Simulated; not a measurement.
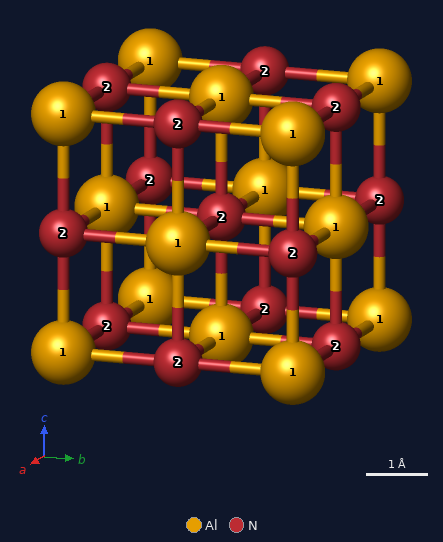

**Figure 1.** The input geometry (ball-and-stick view of the cell 4 times as large as that of the calculation, set on its symmetry axes, seen slightly off an axis; atoms are numbered from 1 in the order of the input). Near neighbours in the crystal (not all of them lie inside the picture): Al has 6 N at 2.02 Å; N has 6 Al at 2.02 Å.

# Single-point calculation of AlN

The run: single-point calculation of AlN (Fm-3m, 2 atoms in the cell). Method and program: DFT, PBE, plane waves, PAW, no spin polarisation.

The structure was built on a prototype by a generator. The run did not end well. The geometry comes from this level: r2SCAN. Figures and captions count atoms from 1; the log counts them from 0 in places.

Output:
```
scf.n_extra_bands = 4 over 4 filled bands (N_el = 8.0): the run solves 8 bands
Engine: dft, aarch64-unknown-linux-gnu
Pseudopotentials: kind: paw
Pseudopotential: Al, paw, valence charge 3, recommended cutoff 420 eV (normal), Al.paw
Pseudopotential: N, paw, valence charge 5, recommended cutoff 420 eV (normal), N.paw
Functional definition: PBE
  parameter kappa = 0.804
  parameter beta = 0.06672455060314922
  exchange = pbe_x(kappa = kappa, mu = beta*pi^2/3)
  correlation = pbe_c(beta = beta)
Crystal: 2 atoms, lattice volume = 16.457 Å³
Basis set: ecut = 420 eV, 331 PW (Γ), exchange–correlation on 40×40×40 points (8 copies of the dense FFT grid, shifted against one another)
Bands: 8, of which v1, the nominal top of the filled ones, is band 4 counted from 1 (3 counted from 0)
Symmetry: 48 space group operations
Space group: Fm-3m (ITA 225), of the structure as read, at distance tolerance 2.5e-5 Å
k-points: 29 of 512
Non-local potential: Al, projectors of the file, l = 0: 2, l = 1: 2, l = 2: 1
Non-local potential: N, projectors of the file, l = 0: 2, l = 1: 2, l = 2: 1
PAW form: soft (Blöchl's): semilocal exchange-correlation on the pseudo side does not see the compensation charge
PAW one-centre angular grid: Al, 110 points (default); XC on 64 Gauss nodes
PAW one-centre angular grid: N, 110 points (default); XC on 64 Gauss nodes
Initial density: superposition of atomic densities (neutral atoms: chi_scale 0, normalization atom), corrected by the library's trained network
Initial wavefunctions: pseudopotential atomic-orbital guess
Functional: x = pbe(κ = 0.804, μ = 0.2195149727645171), c = pbe(β = 0.06672455060314922)
SCF iter   1: F=—  HF=-923.908076 eV  |F-HF|=—  |Δ(HF+E_count)|=         —  Δρ=1.29e-3  dr2=9.33e-5  ethr=1.77e-3  ⟨swp⟩=4.9  Hψ=2816  notcnv=0
preconditioner: auto → none  [insulator: Δε(μ)=4.664 eV  Ē_g=16.872 eV  n_scr=0 (ndim 8)  ℏωp=25.9 eV  f_vac=0.000  ε∞_Penn≈3.4]
SCF iter   2: F=—  HF=-923.908202 eV  |F-HF|=—  |Δ(HF+E_count)|=   1.26e-4  Δρ=7.24e-4  dr2=2.44e-5  ethr=1.17e-6  ⟨swp⟩=3.1  Hψ=1365  notcnv=0
SCF iter   3: F=—  HF=-923.908260 eV  |F-HF|=—  |Δ(HF+E_count)|=   5.81e-5  Δρ=2.52e-4  dr2=6.52e-6  ethr=3.05e-7  ⟨swp⟩=2.9  Hψ=1171  notcnv=0
Error: did not converge after 3 iterations: dr2 = 6.52e-6 (threshold 1.00e-7), under the density mixer `msr1`, which `scf.mixing.algorithm: auto` chose by the deck's other keys (type `scf.mixing.algorithm: msr1` to keep it); at k-index 0, counted from 0 in this SCF's own list of k-points, the highest band that the last eigensolve's fill by count filled, 11.290817 eV, and the lowest that it left empty, 17.016226 eV, lay 5.725e0 eV apart, the closest at any k-point: where those lie closer than the levels still move from one iteration to the next, and no symmetry of the run holds them equal, such a fill need not settle, and opposed starting moments at zero total moment, or else a narrow smearing, may settle it (`scf.occupations.method`, Limitations, in the input reference); raise `scf.max_iter`, which need not help a stalled SCF, or adjust the mixing (`scf.mixing`) or, under a smearing, its width (`scf.occupations.width`, in either direction: another width is another result); this SCF holds its density and magnetisation to the symmetry operations that it keeps, and cannot end on a state that breaks one of them: if the state sought breaks one, re-run with `crystal.symmetry.detect: false`, without `crystal.symmetry.time_reversal: true`, on a non-collinear deck whose state breaks time reversal, with `crystal.symmetry.time_reversal: false` beside it (there exact exchange or a DFT+U term alone can polarise the run; a magnetic state wants starting moments), where the deck allows it (that run may end on another state, and need not converge either); this run sums exchange and correlation on more points than the dense box has (`basis.xc_grid`), where a deck that converges on the dense box may not converge: try another level (where the key is left out runs that use forces, runs that use the stress, dielectric runs by a finite field, finite-displacement phonons, runs of phonons.displacement_patterns under a GGA or a meta-GGA, phonons by method: dfpt, dielectric runs by the response, runs on support functions, runs on PAW files under a meta-GGA or a hybrid on one, runs at kind: all_electron or under a hybrid on a GGA, runs under a text's formulas of a gradient, and runs on PAW files that evaluate rPW86 or Becke's exchange or LYP's correlation can take a finer level, which can go by the root key accuracy; a number is taken as typed), or, where it is served, `1`, the dense box, on which forces and the stress change with where the atoms sit on the grid; a lower level also moves a field's Born charges, by the response (dielectric, § Limitations, in the input reference) or by a finite field; under a meta-GGA, try another mixer (`scf.mixing.algorithm: anderson` or `broyden`); mind that the stability of the state on which such a run converges can go unchecked at the default of `scf.lower_state_search`; see `basis.xc_grid`, Limitations — the other mixer that `auto` picks from is left to try (`scf.mixing.algorithm: broyden`); it can need more iterations, either can converge an SCF that the other leaves open, and the two can end on different states; the input reference at `scf.mixing.algorithm` says more, and from which start to try it
```

This output came from the following input.

Input:
```yaml
crystal:
  lattice:
    - [0.0, 2.0188684454, 2.0188684454]
    - [2.0188684454, 0.0, 2.0188684454]
    - [2.0188684454, 2.0188684454, 0.0]
  atoms:
    - { symbol: Al, position: [0.0, 0.0, 0.0] }
    - { symbol: "N", position: [0.5, 0.5, 0.5] }
kpoints:
  mp_grid: { grid: [8, 8, 8] }
hamiltonian:
  xc: pbe
scf:
  occupations: { method: fixed }
  n_extra_bands: 4
  max_iter: 3
output:
  forces: true
  stress: true
  eigenvalues: true
```

Run as:
```bash
dft run input.yaml --threads 4 --pin off --max-ram 3686MiB --backend cpu --events-out ev --progress --plain --runs-dir out
```

What the run reported:

```json
{"quantity": "outcome", "value": "not converged"}
{"quantity": "space group (tolerance 0.01 Å)", "value": "Fm-3m (225)"}
{"quantity": "hardware", "value": "4 threads of an Arm (aarch64) CPU, shared host"}
{"quantity": "peak memory", "value": "0.17 GiB"}
```

What went wrong:

Some settings of this run were drawn to be unusual or wrong. The run did not converge: “did not converge after 3 iterations: dr2 = 6.52e-6 (threshold 1.00e-7), under the density mixer `msr1`, which `scf.mixing.algorithm: auto` chose by the deck's other keys (type `scf.mixing.algorithm: msr1` to keep it) …” Its last values are not results.

Time and hardware: the run behind this (2 atoms in its input, 3 SCF iterations) lasted 0.12 s of wall time on 4 threads (processor not recorded). The program was a development build.
